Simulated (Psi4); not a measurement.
BH3 (charge −1): molecular dynamics (part 1 of 2)

- system: BH3, charge −1, multiplicity 2, SMILES [BH3-]
- method: BLYP/def2-TZVP, UKS (Psi4 1.11)

The geometry comes from this level: GFN2-xTB.

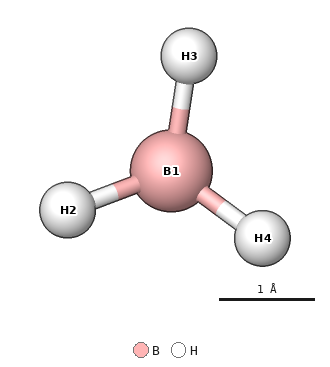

Fig. 1: The input geometry (ball-and-stick view, seen on its broad side; atoms are numbered from 1 in the order of the input). Bond lengths as drawn: B–H 1.25 Å.

## Input (run.py)
```python
import numpy as np
from ase.calculators.psi4 import Psi4
from ase import Atoms
from ase import units
from ase.md.velocitydistribution import MaxwellBoltzmannDistribution, Stationary
from ase.md.verlet import VelocityVerlet

mol = Atoms(['B', 'H', 'H', 'H'], positions=[
    [0.150430, -0.037330, -0.233800],
    [0.917080, 0.452560, 0.628490],
    [-0.279230, -1.161080, 0.118390],
    [-0.788270, 0.745860, -0.513080],
])
calc = Psi4(atoms=mol, method='blyp', basis='def2-TZVP', memory='1600MB', num_threads=1, charge=-1, multiplicity=2, label='psi4-calc', reference='uks')
mol.calc = calc

MaxwellBoltzmannDistribution(mol, temperature_K=600.0, rng=np.random.default_rng(708))
Stationary(mol)
dyn = VelocityVerlet(mol, 0.5 * units.fs)
def show():
    ep, ek = mol.get_potential_energy(), mol.get_kinetic_energy()
    print(f'step {dyn.nsteps:3d}  Epot {ep:14.6f}  Ekin {ek:9.6f}  Etot {ep + ek:14.6f} eV  T {mol.get_temperature():7.1f} K')
dyn.attach(show)
dyn.run(40)
```

Run on 1 thread of Intel Xeon (Sapphire Rapids), 16 GiB of memory available, shared host.

Run as:
```bash
python run.py
```

## The program's output
```
gradient() will perform analytic gradient computation.

   => Loading Basis Set <=

    Name: DEF2-TZVP
    Role: ORBITAL
    Keyword: BASIS

         ---------------------------------------------------------
                                   SCF
                              UKS Reference
                        1 Threads,   1525 MiB Core
         ---------------------------------------------------------

  ==> Geometry <==

    Molecular point group: c1
    Full point group: C1

    Geometry (in Angstrom), charge = -1, multiplicity = 2:

       Center              X                  Y                   Z               Mass
    ------------   -----------------  -----------------  -----------------  -----------------
         B            0.022034024849     0.012003437336     0.016791833943    11.009305360000
         H            0.663605599919     0.957948775352     0.215729317148     1.007825032230
         H            0.007128103719    -1.318618383182     0.365380140380     1.007825032230
         H           -0.911429558688     0.229546146146    -0.764540530901     1.007825032230

  Running in c1 symmetry.

  Rotational constants: A =      8.79553  B =      5.86200  C =      3.51818 [cm^-1]
  Rotational constants: A = 263683.40312  B = 175738.48277  C = 105472.40993 [MHz]
  Nuclear repulsion =    7.081079860197721

  Charge       = -1
  Multiplicity = 2
  Electrons    = 9
  Nalpha       = 5
  Nbeta        = 4

  ==> Algorithm <==

  SCF Algorithm Type is DF.
  DIIS enabled.
  MOM disabled.
  Fractional occupation disabled.
  Guess Type is SAD.
  Energy threshold   = 1.00e-08
  Density threshold  = 1.00e-08
  Integral threshold = 1.00e-12

  ==> Primary Basis <==

  Basis Set: DEF2-TZVP
    Blend: DEF2-TZVP
    Number of shells: 23
    Number of basis functions: 49
    Number of Cartesian functions: 54
    Spherical Harmonics?: true
    Max angular momentum: 3

  ==> DFT Potential <==

   => LibXC <=

    Version 7.1.2

   => Composite Functional: BLYP <=

    BLYP GGA Exchange-Correlation Functional

    Deriv               =              1
    GGA                 =           TRUE
    Meta                =          FALSE

    Exchange Hybrid     =          FALSE
    MP2 Hybrid          =          FALSE

   => Exchange Functionals <=

    1.0000     XC_GGA_X_B88

   => Correlation Functionals <=

    1.0000     XC_GGA_C_LYP

   => LibXC Density Thresholds  <==

    XC_GGA_C_LYP:  1.00E-14
    XC_GGA_X_B88:  1.00E-15

   => Molecular Quadrature <=

    Radial Scheme          =       TREUTLER
    Pruning Scheme         =           NONE
    Nuclear Scheme         =       TREUTLER

    Blocking Scheme        =         OCTREE
    BS radius alpha        =              1
    Pruning alpha          =              1
    Radial Points          =             75
    Spherical Points       =            302
    Total Points           =          88234
    Total Blocks           =            717
    Max Points             =            256
    Max Functions          =             49
    Weights Tolerance      =       1.00E-15

   => Loading Basis Set <=

    Name: (DEF2-TZVP AUX)
    Role: JKFIT
    Keyword: DF_BASIS_SCF

  ==> Integral Setup <==

  DFHelper Memory: AOs need 0.003 GiB; user supplied 0.995 GiB.
  SCF_SUBTYPE=INCORE selected. In-core MEM_DF algorithm will be used.
  Using in-core AOs.

  ==> MemDFJK: Density-Fitted J/K Matrices <==

    J tasked:                   Yes
    K tasked:                    No
    wK tasked:                   No
    Memory [MiB]:              1019
    Algorithm:                 Core
    Schwarz Cutoff:           1E-12
    Mask sparsity (%):       0.0000
    Fitting Condition:        1E-10

   => Auxiliary Basis Set <=

  Basis Set: (DEF2-TZVP AUX)
    Blend: DEF2-UNIVERSAL-JKFIT
    Number of shells: 43
    Number of basis functions: 129
    Number of Cartesian functions: 149
    Spherical Harmonics?: true
    Max angular momentum: 4

  Cached 100.0% of DFT collocation blocks in 0.122 [GiB].

  Minimum eigenvalue in the overlap matrix is 8.3355924316E-03.
  Reciprocal condition number of the overlap matrix is 1.5129843691E-03.
    Using symmetric orthogonalization.

  ==> Pre-Iterations <==

  SCF Guess: Superposition of Atomic Densities via on-the-fly atomic UHF (no occupation information).

   -------------------------
    Irrep   Nso     Nmo
   -------------------------
     A         49      49
   -------------------------
    Total      49      49
   -------------------------

  ==> Iterations <==

                           Total Energy        Delta E     RMS |[F,P]|

   @DF-UKS iter SAD:   -26.07338956167414   -2.60734e+01   0.00000e+00
   @DF-UKS iter   1:   -26.24386689162811   -1.70477e-01   1.29317e-02 DIIS/ADIIS
   @DF-UKS iter   2:   -25.91893976403204    3.24927e-01   1.57602e-02 DIIS/ADIIS
   @DF-UKS iter   3:   -26.56687766998995   -6.47938e-01   8.62938e-04 DIIS/ADIIS
   @DF-UKS iter   4:   -26.56880271891725   -1.92505e-03   1.92265e-04 DIIS/ADIIS
   @DF-UKS iter   5:   -26.56886504930687   -6.23304e-05   4.87982e-05 DIIS
   @DF-UKS iter   6:   -26.56887011143424   -5.06213e-06   1.18635e-05 DIIS
   @DF-UKS iter   7:   -26.56887046242886   -3.50995e-07   2.17298e-06 DIIS
   @DF-UKS iter   8:   -26.56887047579249   -1.33636e-08   7.73639e-07 DIIS
   @DF-UKS iter   9:   -26.56887047765731   -1.86482e-09   1.99259e-07 DIIS
   @DF-UKS iter  10:   -26.56887047775014   -9.28253e-11   4.39061e-08 DIIS
   @DF-UKS iter  11:   -26.56887047775527   -5.12657e-12   8.57422e-09 DIIS
  Energy and wave function converged.

  ==> Post-Iterations <==

   Electrons on quadrature grid:
      Nalpha   =    5.0000005627 ; deviation = 5.627e-07
      Nbeta    =    3.9999996192 ; deviation = -3.808e-07
      Ntotal   =    9.0000001819 ; deviation = 1.819e-07

   @Spin Contamination Metric:   2.713039282E-03
   @S^2 Expected:                7.500000000E-01
   @S^2 Observed:                7.527130393E-01
   @S   Expected:                5.000000000E-01
   @S   Observed:                5.000000000E-01

    Orbital Energies [Eh]
    ---------------------

    Alpha Occupied:

       1A     -6.261036     2A     -0.190075     3A     -0.060099
       4A     -0.023908     5A      0.118433

    Alpha Virtual:

       6A      0.228673     7A      0.254443     8A      0.266668
       9A      0.294817    10A      0.326173    11A      0.347982
      12A      0.364669    13A      0.569300    14A      0.581855
      15A      0.594080    16A      0.645552    17A      0.649244
      18A      0.767297    19A      0.827505    20A      0.917322
      21A      0.931285    22A      1.056880    23A      1.086785
      24A      1.122773    25A      1.577316    26A      1.618420
      27A      1.697144    28A      1.739919    29A      1.828870
      30A      1.922825    31A      1.941026    32A      1.976372
      33A      1.996222    34A      2.001534    35A      2.045236
      36A      2.103002    37A      2.215968    38A      2.366249
      39A      2.376059    40A      2.511096    41A      2.590883
      42A      2.686918    43A      2.846377    44A      2.977080
      45A      3.058558    46A      3.209872    47A      3.252021
      48A      3.397069    49A     14.117607

    Beta Occupied:

       1A     -6.254869     2A     -0.174191     3A     -0.056692
       4A     -0.020421

    Beta Virtual:

       5A      0.165755     6A      0.242607     7A      0.258001
       8A      0.271435     9A      0.308315    10A      0.356506
      11A      0.367210    12A      0.369341    13A      0.574111
      14A      0.607274    15A      0.620959    16A      0.651558
      17A      0.669006    18A      0.787992    19A      0.835916
      20A      0.930892    21A      0.945253    22A      1.070501
      23A      1.137876    24A      1.139061    25A      1.578707
      26A      1.635817    27A      1.725944    28A      1.759201
      29A      1.833419    30A      1.930722    31A      1.947206
      32A      2.017254    33A      2.038164    34A      2.046490
      35A      2.074186    36A      2.125725    37A      2.235581
      38A      2.376278    39A      2.395118    40A      2.541242
      41A      2.592174    42A      2.711360    43A      2.848170
      44A      2.983037    45A      3.065491    46A      3.216691
      47A      3.257890    48A      3.407707    49A     14.127147

    Final Occupation by Irrep:
              A
    DOCC [     4 ]
    SOCC [     1 ]
    NA   [     5 ]
    NB   [     4 ]

  @DF-UKS Final Energy:   -26.56887047775527

   => Energetics <=

    Nuclear Repulsion Energy =              7.0810798601977210
    One-Electron Energy =                 -50.5882471374701765
    Two-Electron Energy =                  22.1883017062962402
    DFT Exchange-Correlation Energy =      -5.2500049067790471
    Empirical Dispersion Energy =           0.0000000000000000
    VV10 Nonlocal Energy =                  0.0000000000000000
    Total Energy =                        -26.5688704777552651

  UHF NO Occupations:
  HONO-2 :    3  A 1.9998145
  HONO-1 :    4  A 1.9989583
  HONO-0 :    5  A 1.0000000
  LUNO+0 :    6  A 0.0010417
  LUNO+1 :    7  A 0.0001855
  LUNO+2 :    8  A 0.0001295
  LUNO+3 :    9  A 0.0000004

Computation Completed

Properties will be evaluated at   0.000000,   0.000000,   0.000000 [a0]

Properties computed using the SCF density matrix

 Multipole Moments:

 ------------------------------------------------------------------------------------
     Multipole            Electronic (a.u.)      Nuclear  (a.u.)        Total (a.u.)
 ------------------------------------------------------------------------------------

 L = 1.  Multiply by 2.5417464519 to convert [e a0] to [Debye]
 Dipole X            :          0.3265907           -0.2466579            0.0799328
 Dipole Y            :          0.2719776           -0.1343714            0.1376062
 Dipole Z            :          0.1937383           -0.1879747            0.0057637
 Magnitude           :                                                    0.1592417

 ------------------------------------------------------------------------------------

	total time  =          2 seconds =       0.03 minutes

         ------------------------------------------------------------
                                   SCF GRAD
         ------------------------------------------------------------

  ==> Geometry <==

    Molecular point group: c1
    Full point group: C1

    Geometry (in Angstrom), charge = -1, multiplicity = 2:

       Center              X                  Y                   Z               Mass
    ------------   -----------------  -----------------  -----------------  -----------------
         B            0.022034024849     0.012003437336     0.016791833943    11.009305360000
         H            0.663605599919     0.957948775352     0.215729317148     1.007825032230
         H            0.007128103719    -1.318618383182     0.365380140380     1.007825032230
         H           -0.911429558688     0.229546146146    -0.764540530901     1.007825032230

  Nuclear repulsion =    7.081079860197721

  ==> Basis Set <==

  Basis Set: DEF2-TZVP
    Blend: DEF2-TZVP
    Number of shells: 23
    Number of basis functions: 49
    Number of Cartesian functions: 54
    Spherical Harmonics?: true
    Max angular momentum: 3

  ==> DFJKGrad: Density-Fitted SCF Gradients <==

    Gradient:                    1
    J tasked:                  Yes
    K tasked:                   No
    wK tasked:                  No
    Integrals threads:           1
    Memory [MiB]:             1144
    Schwarz Cutoff:          1E-12
    Fitting Condition:       1E-10

   => Auxiliary Basis Set <=

  Basis Set: (DEF2-TZVP AUX)
    Blend: DEF2-UNIVERSAL-JKFIT
    Number of shells: 43
    Number of basis functions: 129
    Number of Cartesian functions: 149
    Spherical Harmonics?: true
    Max angular momentum: 4

  ==> DFT Potential <==

   => LibXC <=

    Version 7.1.2

   => Composite Functional: BLYP <=

    BLYP GGA Exchange-Correlation Functional

    Deriv               =              1
    GGA                 =           TRUE
    Meta                =          FALSE

    Exchange Hybrid     =          FALSE
    MP2 Hybrid          =          FALSE

   => Exchange Functionals <=

    1.0000     XC_GGA_X_B88

   => Correlation Functionals <=

    1.0000     XC_GGA_C_LYP

   => LibXC Density Thresholds  <==

    XC_GGA_C_LYP:  1.00E-14
    XC_GGA_X_B88:  1.00E-15

   => Molecular Quadrature <=

    Radial Scheme          =       TREUTLER
    Pruning Scheme         =           NONE
    Nuclear Scheme         =       TREUTLER

    Blocking Scheme        =         OCTREE
    BS radius alpha        =              1
    Pruning alpha          =              1
    Radial Points          =             75
    Spherical Points       =            302
    Total Points           =          88234
    Total Blocks           =            717
    Max Points             =            256
    Max Functions          =             49
    Weights Tolerance      =       1.00E-15

  -Total Gradient:
     Atom            X                  Y                   Z
    ------   -----------------  -----------------  -----------------
       1        0.034722608261     0.051955278891     0.011785329963
       2       -0.021730948999    -0.010068287204    -0.013108201444
       3       -0.010645033624    -0.043049310718     0.003749301794
       4       -0.002347825340     0.001162664528    -0.002428156529

	total time  =          1 seconds =       0.02 minutes
```

## Standard output
```
step   0  Epot    -723.198336  Ekin  0.704636  Etot    -722.493701 eV  T  1362.8 K
step   1  Epot    -723.170449  Ekin  0.676819  Etot    -722.493630 eV  T  1309.0 K
step   2  Epot    -723.122067  Ekin  0.628675  Etot    -722.493392 eV  T  1215.9 K
step   3  Epot    -723.057190  Ekin  0.564185  Etot    -722.493004 eV  T  1091.2 K
step   4  Epot    -722.982195  Ekin  0.489695  Etot    -722.492501 eV  T   947.1 K
step   5  Epot    -722.905269  Ekin  0.413319  Etot    -722.491951 eV  T   799.4 K
step   6  Epot    -722.835237  Ekin  0.343772  Etot    -722.491465 eV  T   664.9 K
step   7  Epot    -722.779819  Ekin  0.288657  Etot    -722.491162 eV  T   558.3 K
step   8  Epot    -722.743821  Ekin  0.252709  Etot    -722.491112 eV  T   488.8 K
step   9  Epot    -722.728091  Ekin  0.236799  Etot    -722.491292 eV  T   458.0 K
step  10  Epot    -722.729821  Ekin  0.238217  Etot    -722.491604 eV  T   460.7 K
step  11  Epot    -722.744028  Ekin  0.252101  Etot    -722.491927 eV  T   487.6 K
step  12  Epot    -722.765433  Ekin  0.273258  Etot    -722.492175 eV  T   528.5 K
step  13  Epot    -722.789886  Ekin  0.297568  Etot    -722.492318 eV  T   575.5 K
step  14  Epot    -722.814916  Ekin  0.322540  Etot    -722.492376 eV  T   623.8 K
step  15  Epot    -722.839461  Ekin  0.347068  Etot    -722.492393 eV  T   671.3 K
step  16  Epot    -722.863127  Ekin  0.370703  Etot    -722.492424 eV  T   717.0 K
step  17  Epot    -722.885341  Ekin  0.392828  Etot    -722.492513 eV  T   759.8 K
step  18  Epot    -722.904746  Ekin  0.412075  Etot    -722.492672 eV  T   797.0 K
step  19  Epot    -722.919125  Ekin  0.426256  Etot    -722.492869 eV  T   824.4 K
step  20  Epot    -722.926047  Ekin  0.433036  Etot    -722.493011 eV  T   837.5 K
step  21  Epot    -722.924286  Ekin  0.431333  Etot    -722.492953 eV  T   834.2 K
step  22  Epot    -722.915671  Ekin  0.423062  Etot    -722.492609 eV  T   818.2 K
step  23  Epot    -722.906316  Ekin  0.414301  Etot    -722.492015 eV  T   801.3 K
step  24  Epot    -722.905977  Ekin  0.414607  Etot    -722.491370 eV  T   801.9 K
step  25  Epot    -722.924824  Ekin  0.433831  Etot    -722.490993 eV  T   839.1 K
step  26  Epot    -722.968601  Ekin  0.477465  Etot    -722.491136 eV  T   923.5 K
step  27  Epot    -723.035006  Ekin  0.543217  Etot    -722.491789 eV  T  1050.6 K
step  28  Epot    -723.113905  Ekin  0.621220  Etot    -722.492686 eV  T  1201.5 K
step  29  Epot    -723.191254  Ekin  0.697759  Etot    -722.493495 eV  T  1349.5 K
step  30  Epot    -723.254042  Ekin  0.760035  Etot    -722.494007 eV  T  1470.0 K
step  31  Epot    -723.293580  Ekin  0.799402  Etot    -722.494178 eV  T  1546.1 K
step  32  Epot    -723.306320  Ekin  0.812254  Etot    -722.494066 eV  T  1571.0 K
step  33  Epot    -723.293121  Ekin  0.799322  Etot    -722.493798 eV  T  1546.0 K
step  34  Epot    -723.257865  Ekin  0.764488  Etot    -722.493377 eV  T  1478.6 K
step  35  Epot    -723.206673  Ekin  0.713804  Etot    -722.492869 eV  T  1380.6 K
step  36  Epot    -723.147097  Ekin  0.654781  Etot    -722.492316 eV  T  1266.4 K
step  37  Epot    -723.087388  Ekin  0.595602  Etot    -722.491786 eV  T  1151.9 K
step  38  Epot    -723.035395  Ekin  0.544020  Etot    -722.491375 eV  T  1052.2 K
step  39  Epot    -722.997175  Ekin  0.506007  Etot    -722.491168 eV  T   978.7 K
step  40  Epot    -722.975791  Ekin  0.484598  Etot    -722.491193 eV  T   937.3 K
```

The Psi4 run behind this (4 atoms in its input) needed 2.1 min (wall time) on one thread of Intel Xeon Platinum 8488C (Sapphire Rapids). The machine was shared with other jobs.
